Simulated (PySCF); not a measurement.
## A study: C5H5N, SMILES `c1ccncc1`

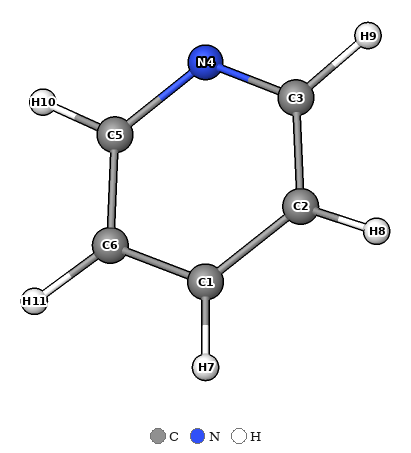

The molecule, with its atoms numbered as below. No frequency check shows the geometry to be a minimum.

Geometry (Å), atoms numbered from 1:

```
C1      -0.0024    1.3736    0.0000
C2      -1.1932    0.6649    0.0000
C3      -1.1321   -0.7208    0.0000
N4       0.0025   -1.3989    0.0000
C5       1.1345   -0.7170    0.0000
C6       1.1909    0.6689    0.0000
H7      -0.0043    2.4544    0.0000
H8      -2.1449    1.1736    0.0000
H9      -2.0334   -1.3205    0.0000
H10      2.0379   -1.3136    0.0000
H11      2.1409    1.1809    0.0000
```

### 1. Bonding charge

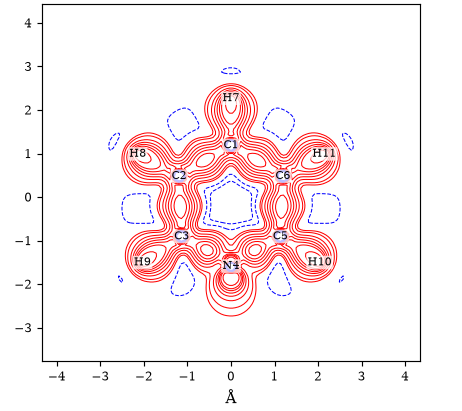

Deformation density (molecule less spherical, spin-averaged free atoms) in the molecular plane; contours at ±0.05 to ±0.8 e/Å³; solid red lines: gain, dashed blue lines: loss.

Level of theory: PBE0/def2-TZVP (PySCF), at a geometry from GFN2-xTB.

**Describe the bonding that the map shows.**

C3–H9 and C5–H10: +0.80 e/Å³ at the bond critical point (bond length 1.08 Å, Mayer order 1.0). C1–H7: +0.77 e/Å³ at the bond critical point (bond length 1.08 Å, Mayer order 1.0). C2–H8 and C6–H11: +0.77 e/Å³ at the bond critical point (bond length 1.08 Å, Mayer order 0.9). C5–C6 and C2–C3: +0.70 e/Å³ at the bond critical point (bond length 1.39 Å, Mayer order 1.4). C1–C2 and C1–C6: +0.69 e/Å³ at the bond critical point (bond length 1.39 Å, Mayer order 1.5). N4–C5 and C3–N4: +0.58 e/Å³ at the bond critical point (bond length 1.32 Å, Mayer order 1.5). In all, 2.7 electrons gather in the regions of gain relative to the promolecule.

**Where do the Hirshfeld charges lie?**

The highest Hirshfeld charge is on H7 (+0.06 e), the lowest on N4 (−0.17 e).

```tsv
atom	charge (e)
C1	−0.03
C2	−0.05
C3	+0.01
N4	−0.17
C5	+0.01
C6	−0.05
H7	+0.06
H8	+0.06
H9	+0.05
H10	+0.05
H11	+0.06
```

### 2. Bond critical points

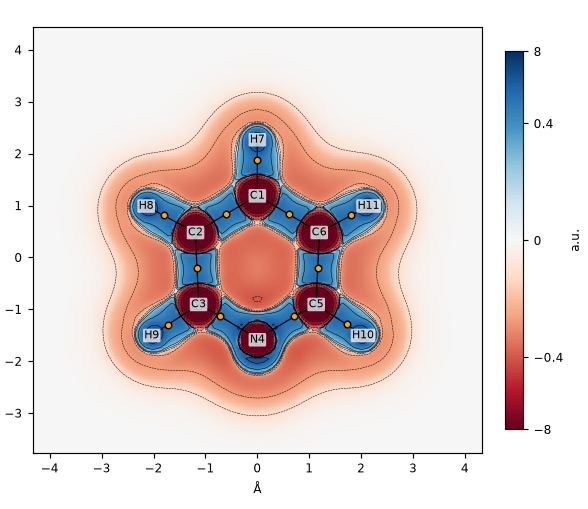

Negative Laplacian of the density (−∇²ρ) in the molecular plane (blue positive, red negative, colour scale in a.u., logarithmic beyond ±0.04), with bond paths and bond critical points (dots).

**At which bond critical points in this plane is charge locally concentrated, and at which depleted?**

Concentrated (∇²ρ < 0): N4–C5 and C3–N4 (−1.17 a.u.); C5–C6 and C2–C3 (−0.97 a.u.); C1–C2 and C1–C6 (−0.96 a.u.); C3–H9 and C5–H10 (−1.06 a.u.); C1–H7 (−1.04 a.u.); C2–H8 and C6–H11 (−1.03 a.u.). At none is it depleted.

**Where along C3–H9 does the critical point lie?**

0.70 Å from C3 and 0.38 Å from H9.

### 3. Local ionisation energy

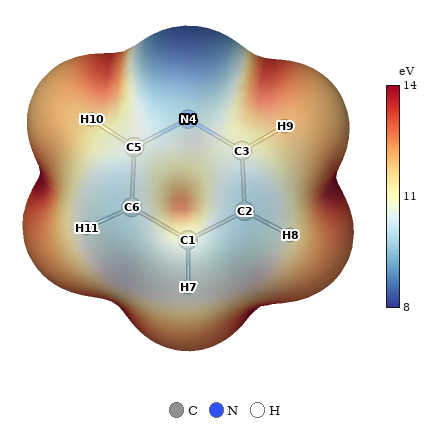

Average local ionisation energy on the surface of electron density 0.001 a.u.

**Where are the most loosely bound electrons on this surface?**

The lowest value is 8.3 eV, 2.0 Å from N4. Further minima include 9.5 eV, off the molecular plane, over C2 (2.0 Å), and at like points elsewhere; 11.9 eV, 1.3 Å from H10. For comparison, the highest occupied orbital lies at −7.4 eV.

### 4. Excited states

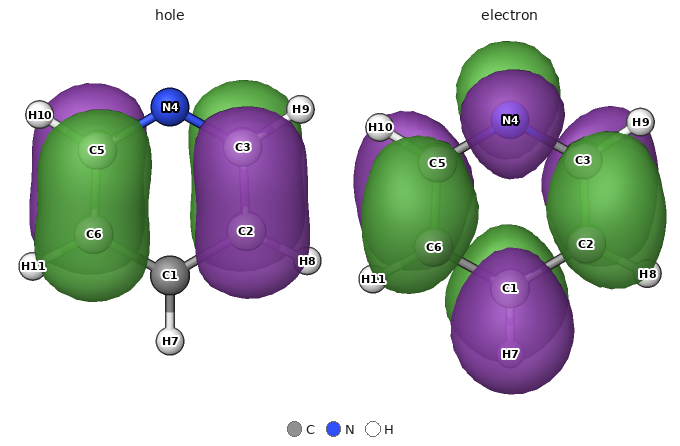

Leading natural transition orbital pair of S₃ (TDA singlet states); the surfaces enclose about 85 % of each orbital's density.

PySCF calculation, PBE0/def2-SVPD, gas phase; geometry: GFN2-xTB.

**Characterise the state.**

5.78 eV (215 nm), f = 0.036, π → π*; the leading pair carries 67 %; hole on C2 and C6 (18 % each), C3 and C5 (16 % each) and C1 (12 %), electron on C1 (19 %), N4 (16 %) and C2, C3, C5 and C6 (13 % each) (shares are of the whole state, not of the leading pair alone); their centroids lie 0.1 Å apart. In canonical orbitals it is mainly HOMO−1 → LUMO (67 %). The HOMO–LUMO gap is 6.55 eV.

### 5. Localised orbitals

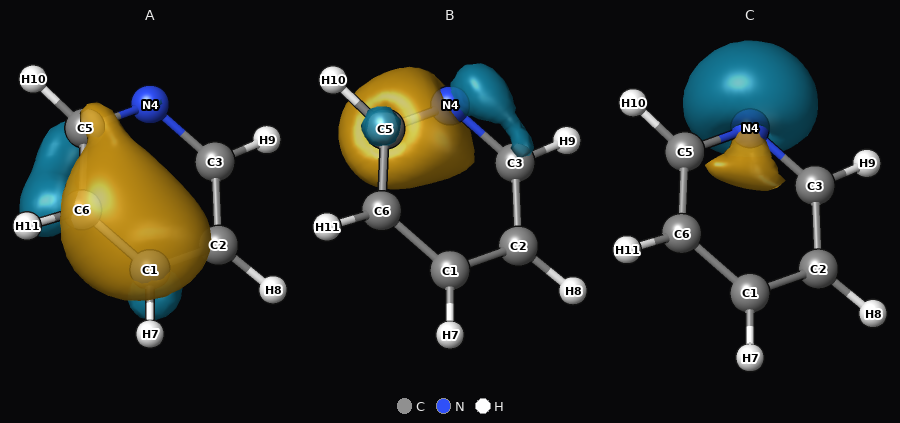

Foster–Boys orbitals, occupied; each surface holds about 80 % of the orbital's density. Energies are diagonal elements of the Fock matrix.

Computed with PySCF, B3LYP/6-311+G**, geometry: GFN2-xTB.

**Name the orbitals, with their atomic make-up and energies.**

By panel:
- A: bent (banana) bond C6–C1 (C6 48 %, C1 42 %, C5 5 %; −12.9 eV)
- B: bent (banana) bond N4–C5 (N4 53 %, C5 38 %, C3 5 %; −14.8 eV)
- C: lone pair on N4 (sp1.6-type) (N4 95 %; −10.2 eV)

**Which has the smallest and which the largest spatial spread?**

Smallest: C (0.84 Å); largest: A (1.11 Å).

**How do all the valence pairs divide up?**

15 pairs: 8 σ bonds, 6 bent bonds and 1 lone pair.

### 6. Magnetic shielding

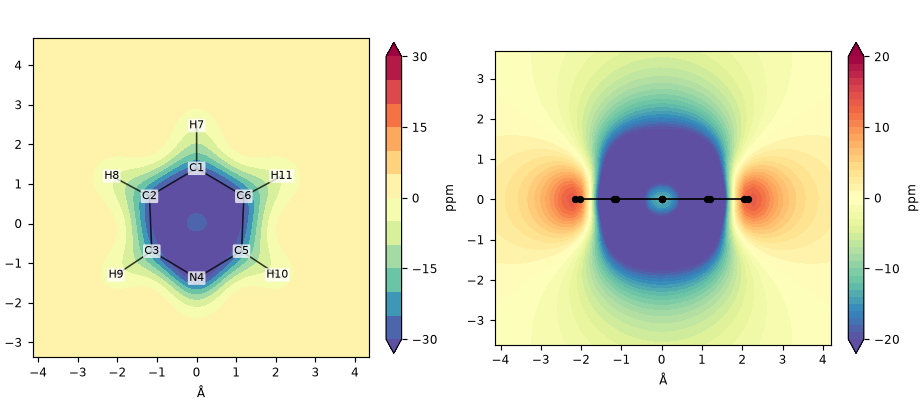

NICSzz (the component normal to the ring) 1.0 Å above the plane of the 6-membered ring C1/C2/C3/N4/C5/C6 (left) and NICSzz (the component normal to the ring) in a plane perpendicular to the same ring (right); GIAO shieldings; atoms are projected onto the map; negative values mean shielding.

Method: PBE0/6-31G*; geometry: GFN2-xTB; program: PySCF.

**Is the ring aromatic by this magnetic criterion?**

It is strongly diatropic (aromatic): NICS(0) = −8.0, NICS(1) = −11.3, NICS(1)zz = −29.2 ppm.

**What absolute proton shieldings does the same calculation give?**

From 23.5 ppm (H9 and H10) to 25.1 ppm (H8 and H11).

### 7. Stretching a bond

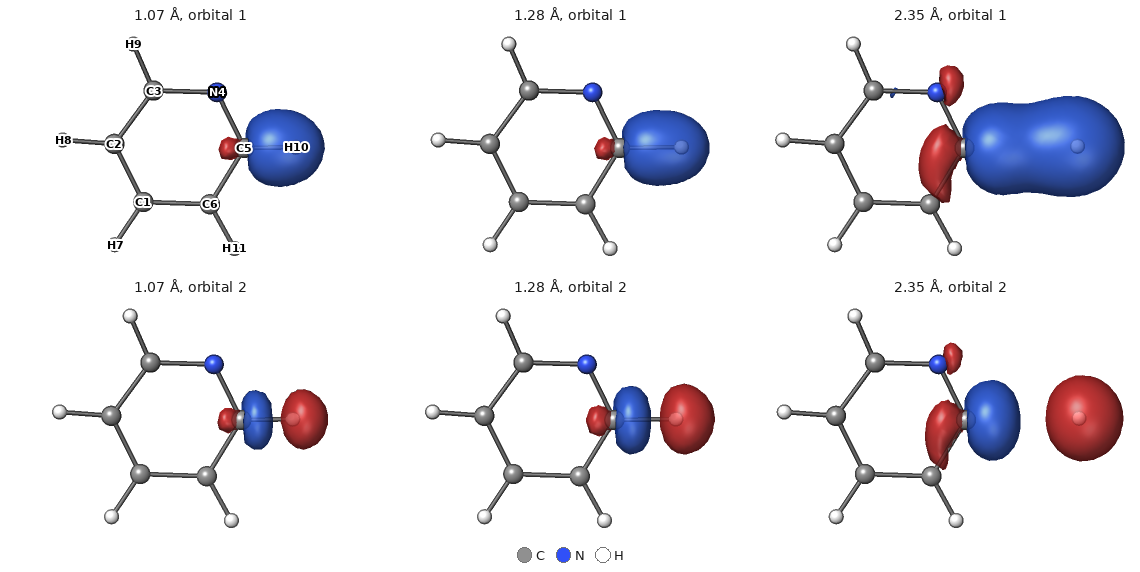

Rigid stretch of the C5–H10 bond. The two CASSCF(2,2) natural orbitals nearest half filling (orbital 1 the more occupied).

Level of theory: def2-SVP basis (PySCF), at a geometry from GFN2-xTB.

**How do the occupations change along the stretch?**

1.07 Å: 1.98 and 0.02; 1.28 Å: 1.97 and 0.03; 2.35 Å: 1.61 and 0.39. At the longest distance computed (3.00 Å) they are 1.28 and 0.72, and the effective number of unpaired electrons is 1.7.

UHF's ⟨S²⟩ passes 1 along the scan (up to 1.56), so it also polarises electrons outside the stretched bond; its energy lowering isn't due to that bond alone.

UHF already breaks spin symmetry near equilibrium here (⟨S²⟩ = 0.39 at 1.07 Å), for reasons apart from this bond.

**How much energy does the stretch cost?**

By CASSCF, 4.5 eV from the lowest point of the scan (1.07 Å) to 3.00 Å; RHF gives 7.6 eV from its own lowest point. The fragments aren't relaxed and dynamic correlation is missing, so this isn't a bond dissociation energy.

Run times: 5 timed runs behind this (inputs of 11 atoms) took 16 s to 5.1 min of wall time each (median 23 s), on one thread of Intel Xeon Platinum 8488C (Sapphire Rapids). The hosts were shared with other jobs.
